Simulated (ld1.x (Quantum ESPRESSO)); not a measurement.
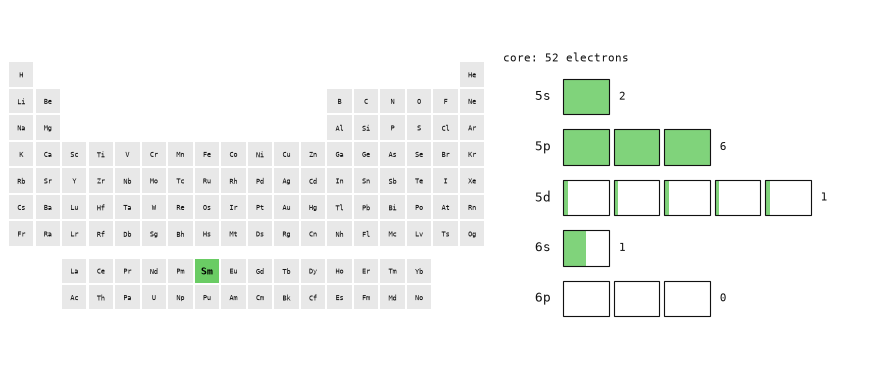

Left, the place of samarium in the periodic table; right, the valence shells of the reference configuration: a box for each of the 2l + 1 orbitals, shaded by the share of the shell that is filled, with the electron count at the right.

Sm: pseudopotential generation (part 1 of 2)

Samarium (Sm, Z = 62), core [Kr] 4d10 4f6, reference valence 5s2 5p6 5d1 6s1 6p0, valence charge 10. Computed at this level: PAW potential, PBE, scalar-relativistic, made with ld1.x (Quantum ESPRESSO) 7.5.

### Log
```
     Program LD1 v.7.5
     --------------------------- All-electron run ----------------------------

     Sm
     scalar relativistic calculation

     atomic number is 62.00
     dft =PBE   lsd =0 sic =0 latt =0  beta=0.20 tr2=1.0E-14
     Exchange-correlation= PBE
                           (   1   4   3   4   0   0   0)
     mesh =1259 r(mesh) =  99.27220 a.u. xmin = -7.00 dx = 0.01250
     1 Ry =  13.60569312 eV, c = 137.03599908

     n l     nl                  e(Ry)          e(Ha)          e(eV)
     1 0     1S 1( 2.00)     -3430.8669     -1715.4334    -46679.3217
     2 0     2S 1( 2.00)      -560.5734      -280.2867     -7626.9898
     2 1     2P 1( 6.00)      -500.0121      -250.0061     -6803.0118
     3 0     3S 1( 2.00)      -122.7666       -61.3833     -1670.3251
     3 1     3P 1( 6.00)      -103.8378       -51.9189     -1412.7850
     4 0     4S 1( 2.00)       -24.3378       -12.1689      -331.1323
     4 1     4P 1( 6.00)       -18.1180        -9.0590      -246.5073
     3 2     3D 1(10.00)       -78.2249       -39.1124     -1064.3038
     5 0     5S 1( 2.00)        -3.0994        -1.5497       -42.1700
     5 1     5P 1( 6.00)        -1.6322        -0.8161       -22.2073
     4 2     4D 1(10.00)        -9.3944        -4.6972      -127.8179
     4 3     4F 1( 6.00)        -0.1078        -0.0539        -1.4670
     5 2     5D 1( 1.00)        -0.0832        -0.0416        -1.1324
     6 0     6S 1( 1.00)        -0.2370        -0.1185        -3.2249
     6 1     6P 1( 0.00)        -0.0778        -0.0389        -1.0591

     final scf error:  6.3E-15 reached in  32 iterations

     Etot =  -20854.285310 Ry,  -10427.142655 Ha, -283737.006225 eV

     Ekin =   22293.588660 Ry,   11146.794330 Ha,  303319.725918 eV
     Encl =  -50773.882376 Ry,  -25386.941188 Ha, -690813.862273 eV
     Eh   =    8096.593843 Ry,    4048.296921 Ha,  110159.771165 eV
     Exc  =    -470.585436 Ry,    -235.292718 Ha,   -6402.641035 eV

     normalization and overlap integrals

     s(1S/1S) =  1.000000  <r> =   0.0227  <r2> =    0.0007  r(max) =   0.0144
     s(2S/2S) =  1.000000  <r> =   0.0970  <r2> =    0.0111  r(max) =   0.0819
     s(2P/2P) =  1.000000  <r> =   0.0855  <r2> =    0.0089  r(max) =   0.0662
     s(3S/3S) =  1.000000  <r> =   0.2549  <r2> =    0.0742  r(max) =   0.2341
     s(3P/3P) =  1.000000  <r> =   0.2533  <r2> =    0.0743  r(max) =   0.2283
     s(4S/4S) =  1.000000  <r> =   0.5791  <r2> =    0.3784  r(max) =   0.5408
     s(4P/4P) =  1.000000  <r> =   0.6131  <r2> =    0.4275  r(max) =   0.5615
     s(3D/3D) =  1.000000  <r> =   0.2310  <r2> =    0.0627  r(max) =   0.1869
     s(5S/5S) =  1.000000  <r> =   1.4121  <r2> =    2.2460  r(max) =   1.2654
     s(5P/5P) =  1.000000  <r> =   1.6689  <r2> =    3.1748  r(max) =   1.4339
     s(4D/4D) =  1.000000  <r> =   0.6704  <r2> =    0.5217  r(max) =   0.5903
     s(4F/4F) =  1.000001  <r> =   1.0328  <r2> =    1.5474  r(max) =   0.6129
     s(5D/5D) =  1.000000  <r> =   3.7333  <r2> =   18.1637  r(max) =   2.2487
     s(6S/6S) =  1.000000  <r> =   4.4734  <r2> =   22.8696  r(max) =   3.7542
     s(6P/6P) =  1.000000  <r> =   6.5220  <r2> =   49.3033  r(max) =   5.2612

     ------------------------ End of All-electron run ------------------------

     --------------------- Generating PAW atomic setup --------------------

      Generating local potential from pseudized AE potential:
      Matching radius rcloc =   3.1500

      Local pseudo, rcloc= 3.151 Estimated cut-off energy=     2.48 Ry

      Computing core charge for nlcc:

       r > 1.67 : true rho core
      Core charge pseudized with two Bessel functions
      Integrated core pseudo-charge :   5.47
      Wfc-us  5S rcutus= 2.335  Estimated cut-off energy=    10.18 Ry
      Wfc-us  6S rcutus= 2.335  Estimated cut-off energy=    20.56 Ry
      Wfc-us  5P rcutus= 2.454  Estimated cut-off energy=    13.97 Ry
      Wfc-us  6P rcutus= 2.454  Estimated cut-off energy=    25.05 Ry
      Wfc-us  5D rcutus= 4.472  Estimated cut-off energy=     5.75 Ry
      Wfc-us  5D rcutus= 4.472  Estimated cut-off energy=    10.91 Ry

     Required augmentation: BESSEL   radius:    1.600000
     Suggested rho cutoff for augmentation:  38.56 Ry

     Estimated PAW energy = -518.368245 Ryd

     The PAW screened D coefficients
    -0.32409     0.32559     0.00000     0.00000     0.00000     0.00000
     0.32559     0.03965     0.00000     0.00000     0.00000     0.00000
     0.00000     0.00000    -1.20084    -0.20596     0.00000     0.00000
     0.00000     0.00000    -0.20596    -0.09728     0.00000     0.00000
     0.00000     0.00000     0.00000     0.00000    -0.11544    -0.01690
     0.00000     0.00000     0.00000     0.00000    -0.01690    -0.66197

     The PAW descreened D coefficients (US)
    -1.62017    -0.73893     0.00000     0.00000     0.00000     0.00000
    -0.73893    -0.55900     0.00000     0.00000     0.00000     0.00000
     0.00000     0.00000    -0.80743    -0.42403     0.00000     0.00000
     0.00000     0.00000    -0.42403    -0.22796     0.00000     0.00000
     0.00000     0.00000     0.00000     0.00000     1.78334    -0.65029
     0.00000     0.00000     0.00000     0.00000    -0.65029    -4.02107

     ------------------- End of pseudopotential generation -------------------

     --------------------------- All-electron run ----------------------------

     Sm
     scalar relativistic calculation

     atomic number is 62.00
     dft = SLA  PW   PBX  PBC   lsd =0 sic =0 latt =0  beta=0.20 tr2=1.0E-14
     Exchange-correlation=  SLA  PW   PBX  PBC
                           (   1   4   3   4   0   0   0)
     mesh =1259 r(mesh) =  99.27220 a.u. xmin = -7.00 dx = 0.01250
     1 Ry =  13.60569312 eV, c = 137.03599908

     n l     nl                  e(Ry)          e(Ha)          e(eV)
     1 0     1S 1( 2.00)     -3430.8669     -1715.4334    -46679.3217
     2 0     2S 1( 2.00)      -560.5734      -280.2867     -7626.9898
     2 1     2P 1( 6.00)      -500.0121      -250.0061     -6803.0118
     3 0     3S 1( 2.00)      -122.7666       -61.3833     -1670.3251
     3 1     3P 1( 6.00)      -103.8378       -51.9189     -1412.7850
     4 0     4S 1( 2.00)       -24.3378       -12.1689      -331.1323
     4 1     4P 1( 6.00)       -18.1180        -9.0590      -246.5073
     3 2     3D 1(10.00)       -78.2249       -39.1124     -1064.3038
     5 0     5S 1( 2.00)        -3.0994        -1.5497       -42.1700
     5 1     5P 1( 6.00)        -1.6322        -0.8161       -22.2073
     4 2     4D 1(10.00)        -9.3944        -4.6972      -127.8179
     4 3     4F 1( 6.00)        -0.1078        -0.0539        -1.4670
     5 2     5D 1( 1.00)        -0.0832        -0.0416        -1.1324
     6 0     6S 1( 1.00)        -0.2370        -0.1185        -3.2249
     6 1     6P 1( 0.00)        -0.0778        -0.0389        -1.0591

     final scf error:  6.3E-15 reached in  32 iterations

     Etot =  -20854.285310 Ry,  -10427.142655 Ha, -283737.006225 eV

     Ekin =   22293.588660 Ry,   11146.794330 Ha,  303319.725918 eV
     Encl =  -50773.882376 Ry,  -25386.941188 Ha, -690813.862273 eV
     Eh   =    8096.593843 Ry,    4048.296921 Ha,  110159.771165 eV
     Exc  =    -470.585436 Ry,    -235.292718 Ha,   -6402.641035 eV

     normalization and overlap integrals

     s(1S/1S) =  1.000000  <r> =   0.0227  <r2> =    0.0007  r(max) =   0.0144
     s(2S/2S) =  1.000000  <r> =   0.0970  <r2> =    0.0111  r(max) =   0.0819
     s(2P/2P) =  1.000000  <r> =   0.0855  <r2> =    0.0089  r(max) =   0.0662
     s(3S/3S) =  1.000000  <r> =   0.2549  <r2> =    0.0742  r(max) =   0.2341
     s(3P/3P) =  1.000000  <r> =   0.2533  <r2> =    0.0743  r(max) =   0.2283
     s(4S/4S) =  1.000000  <r> =   0.5791  <r2> =    0.3784  r(max) =   0.5408
     s(4P/4P) =  1.000000  <r> =   0.6131  <r2> =    0.4275  r(max) =   0.5615
     s(3D/3D) =  1.000000  <r> =   0.2310  <r2> =    0.0627  r(max) =   0.1869
     s(5S/5S) =  1.000000  <r> =   1.4121  <r2> =    2.2460  r(max) =   1.2654
     s(5P/5P) =  1.000000  <r> =   1.6689  <r2> =    3.1748  r(max) =   1.4339
     s(4D/4D) =  1.000000  <r> =   0.6704  <r2> =    0.5217  r(max) =   0.5903
     s(4F/4F) =  1.000001  <r> =   1.0328  <r2> =    1.5474  r(max) =   0.6129
     s(5D/5D) =  1.000000  <r> =   3.7333  <r2> =   18.1637  r(max) =   2.2487
     s(6S/6S) =  1.000000  <r> =   4.4734  <r2> =   22.8696  r(max) =   3.7542
     s(6P/6P) =  1.000000  <r> =   6.5220  <r2> =   49.3033  r(max) =   5.2612

     ------------------------ End of All-electron run ------------------------

     Computing logarithmic derivative in   4.91177
     Computing logarithmic derivative in   4.91177
     Computing the partial wave expansion
     R is outside the sphere for l=    0 j= 0.00
     R is outside the sphere for l=    0 j= 0.00
     R is outside the sphere for l=    1 j= 0.00
     R is outside the sphere for l=    1 j= 0.00
     R is outside the sphere for l=    2 j= 0.00
     R is outside the sphere for l=    2 j= 0.00

     ---------------------- Testing the pseudopotential ----------------------

     Sm
     scalar relativistic calculation

     atomic number is 62.00   valence charge is 10.00
     dft = SLA  PW   PBX  PBC   lsd =0 sic =0 latt =0  beta=0.20 tr2=1.0E-14
     mesh =1259 r(mesh) =  99.27220 xmin = -7.00 dx = 0.01250

     n l     nl             e AE (Ry)        e PS (Ry)    De AE-PS (Ry)
     1 0     5S   1( 2.00)       -3.09944       -3.09943       -0.00001
     2 1     5P   1( 6.00)       -1.63221       -1.63220       -0.00001
     3 2     5D   1( 1.00)       -0.08323       -0.08323       -0.00000
     2 0     6S   1( 1.00)       -0.23703       -0.23703       -0.00000
     3 1     6P   1( 0.00)       -0.07784       -0.07784       -0.00000

     eps = 2.0E-16  iter =  6

     Etot =  -20854.285310 Ry,  -10427.142655 Ha, -283737.006225 eV
     Etotps =  -518.368246 Ry,    -259.184123 Ha,   -7052.759274 eV

     Ekin =     120.488414 Ry,      60.244207 Ha,    1639.328389 eV
     Encl =    -214.530261 Ry,    -107.265131 Ha,   -2918.832901 eV
     Ehrt =      46.259086 Ry,      23.129543 Ha,     629.386928 eV
     Ecxc =    -470.585484 Ry,    -235.292742 Ha,   -6402.641690 eV
     (Ecc =      -6.181648 Ry,      -3.090824 Ha,     -84.105612 eV)

     ---------------------- End of pseudopotential test ----------------------
```

### Output of the test run (extracts)
```
     ---------------------- Testing the pseudopotential ----------------------

     Sm
     scalar relativistic calculation

     atomic number is 62.00   valence charge is 10.00
     dft =SLA  PW   PBX  PBC   lsd =0 sic =0 latt =0  beta=0.20 tr2=1.0E-14
     mesh =1259 r(mesh) =  99.27220 xmin = -7.00 dx = 0.01250

     n l     nl             e AE (Ry)        e PS (Ry)    De AE-PS (Ry)
     1 0     5S   1( 2.00)       -3.09944       -3.09943       -0.00001
     2 1     5P   1( 6.00)       -1.63221       -1.63220       -0.00001
     3 2     5D   1( 1.00)       -0.08323       -0.08323       -0.00000
     2 0     6S   1( 1.00)       -0.23703       -0.23703       -0.00000
     3 1     6P   1( 0.00)       -0.07784       -0.07784       -0.00000

     eps = 2.2E-16  iter =  6

     Etot =  -20854.285310 Ry,  -10427.142655 Ha, -283737.006224 eV
     Etotps =  -518.368246 Ry,    -259.184123 Ha,   -7052.759274 eV

     Ekin =     120.488414 Ry,      60.244207 Ha,    1639.328389 eV
     Encl =    -214.530261 Ry,    -107.265131 Ha,   -2918.832901 eV
     Ehrt =      46.259086 Ry,      23.129543 Ha,     629.386927 eV
     Ecxc =    -470.585484 Ry,    -235.292742 Ha,   -6402.641690 eV
     (Ecc =      -6.181648 Ry,      -3.090824 Ha,     -84.105612 eV)

     ---------------------- End of pseudopotential test ----------------------

     ---------------------- Testing the pseudopotential ----------------------

     Sm
     scalar relativistic calculation

     atomic number is 62.00   valence charge is 10.00
     dft =SLA  PW   PBX  PBC   lsd =0 sic =0 latt =0  beta=0.20 tr2=1.0E-14
     mesh =1259 r(mesh) =  99.27220 xmin = -7.00 dx = 0.01250

     n l     nl             e AE (Ry)        e PS (Ry)    De AE-PS (Ry)
     1 0     5S   1( 2.00)       -3.18018       -3.18943        0.00925  !
     2 1     5P   1( 6.00)       -1.70739       -1.71626        0.00887  !
     3 2     5D   1( 0.00)       -0.12361       -0.12462        0.00101
     2 0     6S   1( 2.00)       -0.26329       -0.26508        0.00179
     3 1     6P   1( 0.00)       -0.08879       -0.08961        0.00083

     eps = 9.8E-15  iter = 18

     Etot =  -20854.432852 Ry,  -10427.216426 Ha, -283739.013644 eV
     Etotps =  -518.516578 Ry,    -259.258289 Ha,   -7054.777435 eV
     dEtot_ae =      -0.147543 Ry
     dEtot_ps =      -0.148332 Ry,   Delta E=       0.000789 Ry

     Ekin =     121.410075 Ry,      60.705037 Ha,    1651.868221 eV
     Encl =    -214.903347 Ry,    -107.451674 Ha,   -2923.908993 eV
     Ehrt =      45.471372 Ry,      22.735686 Ha,     618.669534 eV
     Ecxc =    -470.494677 Ry,    -235.247339 Ha,   -6401.406198 eV
     (Ecc =      -6.181648 Ry,      -3.090824 Ha,     -84.105612 eV)

     ---------------------- End of pseudopotential test ----------------------

     ---------------------- Testing the pseudopotential ----------------------

     Sm
     scalar relativistic calculation

     atomic number is 62.00   valence charge is 10.00
     dft =SLA  PW   PBX  PBC   lsd =0 sic =0 latt =0  beta=0.20 tr2=1.0E-14
     mesh =1259 r(mesh) =  99.27220 xmin = -7.00 dx = 0.01250

     n l     nl             e AE (Ry)        e PS (Ry)    De AE-PS (Ry)
     1 0     5S   1( 2.00)       -3.63292       -3.65763        0.02471  !
     2 1     5P   1( 6.00)       -2.15899       -2.18109        0.02210  !
     3 2     5D   1( 0.00)       -0.52929       -0.53962        0.01033  !
     2 0     6S   1( 1.00)       -0.61881       -0.62533        0.00652  !
     3 1     6P   1( 0.00)       -0.39011       -0.39495        0.00484

     eps = 9.4E-15  iter = 12

     Etot =  -20853.995804 Ry,  -10426.997902 Ha, -283733.067302 eV
     Etotps =  -518.075425 Ry,    -259.037713 Ha,   -7048.775254 eV
     dEtot_ae =       0.289505 Ry
     dEtot_ps =       0.292820 Ry,   Delta E=      -0.003315 Ry

     Ekin =     120.800516 Ry,      60.400258 Ha,    1643.574747 eV
     Encl =    -209.818695 Ry,    -104.909348 Ha,   -2854.728781 eV
     Ehrt =      41.126521 Ry,      20.563260 Ha,     559.554820 eV
     Ecxc =    -470.183767 Ry,    -235.091883 Ha,   -6397.176040 eV
     (Ecc =      -6.181648 Ry,      -3.090824 Ha,     -84.105612 eV)

     ---------------------- End of pseudopotential test ----------------------

     ---------------------- Testing the pseudopotential ----------------------

     Sm
     scalar relativistic calculation

     atomic number is 62.00   valence charge is 10.00
     dft =SLA  PW   PBX  PBC   lsd =0 sic =0 latt =0  beta=0.20 tr2=1.0E-14
     mesh =1259 r(mesh) =  99.27220 xmin = -7.00 dx = 0.01250

     n l     nl             e AE (Ry)        e PS (Ry)    De AE-PS (Ry)
     1 0     5S   1( 2.00)       -4.16337       -4.20807        0.04470  !
     2 1     5P   1( 6.00)       -2.68503       -2.72413        0.03910  !
     3 2     5D   1( 0.00)       -1.00111       -1.02635        0.02524  !
     2 0     6S   1( 0.00)       -1.01278       -1.03234        0.01956  !
     3 1     6P   1( 0.00)       -0.72086       -0.74502        0.02416  !

     eps = 2.4E-15  iter = 10

     Etot =  -20853.180749 Ry,  -10426.590375 Ha, -283721.977913 eV
     Etotps =  -517.249969 Ry,    -258.624984 Ha,   -7037.544340 eV
     dEtot_ae =       1.104561 Ry
     dEtot_ps =       1.118277 Ry,   Delta E=      -0.013717 Ry

     Ekin =     119.643062 Ry,      59.821531 Ha,    1627.826784 eV
     Encl =    -203.550083 Ry,    -101.775042 Ha,   -2769.439965 eV
     Ehrt =      36.496705 Ry,      18.248352 Ha,     496.562962 eV
     Ecxc =    -469.839652 Ry,    -234.919826 Ha,   -6392.494121 eV
     (Ecc =      -6.181648 Ry,      -3.090824 Ha,     -84.105612 eV)

     ---------------------- End of pseudopotential test ----------------------

     ---------------------- Testing the pseudopotential ----------------------

     Sm
     scalar relativistic calculation

     atomic number is 62.00   valence charge is 10.00
     dft =SLA  PW   PBX  PBC   lsd =0 sic =0 latt =0  beta=0.20 tr2=1.0E-14
     mesh =1259 r(mesh) =  99.27220 xmin = -7.00 dx = 0.01250

     n l     nl             e AE (Ry)        e PS (Ry)    De AE-PS (Ry)
     1 0     5S   1( 2.00)       -3.13445       -3.13753        0.00308
     2 1     5P   1( 6.00)       -1.66476       -1.66788        0.00313
     3 2     5D   1( 0.50)       -0.09997       -0.09969       -0.00028
     2 0     6S   1( 1.50)       -0.24803       -0.24864        0.00061
     3 1     6P   1( 0.00)       -0.08183       -0.08210        0.00028

     eps = 9.4E-15  iter = 20

     Etot =  -20854.360837 Ry,  -10427.180418 Ha, -283738.033819 eV
     Etotps =  -518.444050 Ry,    -259.222025 Ha,   -7053.790650 eV
     dEtot_ae =      -0.075527 Ry
     dEtot_ps =      -0.075805 Ry,   Delta E=       0.000278 Ry

     Ekin =     120.982676 Ry,      60.491338 Ha,    1646.053166 eV
     Encl =    -214.801467 Ry,    -107.400733 Ha,   -2922.522840 eV
     Ehrt =      45.922827 Ry,      22.961413 Ha,     624.811891 eV
     Ecxc =    -470.548087 Ry,    -235.274043 Ha,   -6402.132867 eV
     (Ecc =      -6.181648 Ry,      -3.090824 Ha,     -84.105612 eV)

     ---------------------- End of pseudopotential test ----------------------

     ---------------------- Testing the pseudopotential ----------------------

     Sm
     scalar relativistic calculation

     atomic number is 62.00   valence charge is 10.00
     dft =SLA  PW   PBX  PBC   lsd =0 sic =0 latt =0  beta=0.20 tr2=1.0E-14
     mesh =1259 r(mesh) =  99.27220 xmin = -7.00 dx = 0.01250

     n l     nl             e AE (Ry)        e PS (Ry)    De AE-PS (Ry)
     1 0     5S   1( 2.00)       -3.39571       -3.41205        0.01634  !
     2 1     5P   1( 6.00)       -1.92265       -1.93759        0.01494  !
     3 2     5D   1( 0.00)       -0.31702       -0.32205        0.00503  !
     2 0     6S   1( 1.50)       -0.43533       -0.43915        0.00382
     3 1     6P   1( 0.00)       -0.23328       -0.23571        0.00242

     eps = 6.4E-15  iter = 12

     Etot =  -20854.258804 Ry,  -10427.129402 Ha, -283736.645597 eV
     Etotps =  -518.341078 Ry,    -259.170539 Ha,   -7052.389634 eV
     dEtot_ae =       0.026506 Ry
     dEtot_ps =       0.027168 Ry,   Delta E=      -0.000662 Ry

     Ekin =     121.169176 Ry,      60.584588 Ha,    1648.590619 eV
     Encl =    -212.517915 Ry,    -106.258957 Ha,   -2891.453533 eV
     Ehrt =      43.352674 Ry,      21.676337 Ha,     589.843179 eV
     Ecxc =    -470.345012 Ry,    -235.172506 Ha,   -6399.369899 eV
     (Ecc =      -6.181648 Ry,      -3.090824 Ha,     -84.105612 eV)

     ---------------------- End of pseudopotential test ----------------------
```

(Continued in part 2.) Outcome of the run: generated, but the overlap operator is not positive, so unusable.

The calculation behind this needed 2.3 s of wall time on one thread (processor not recorded).
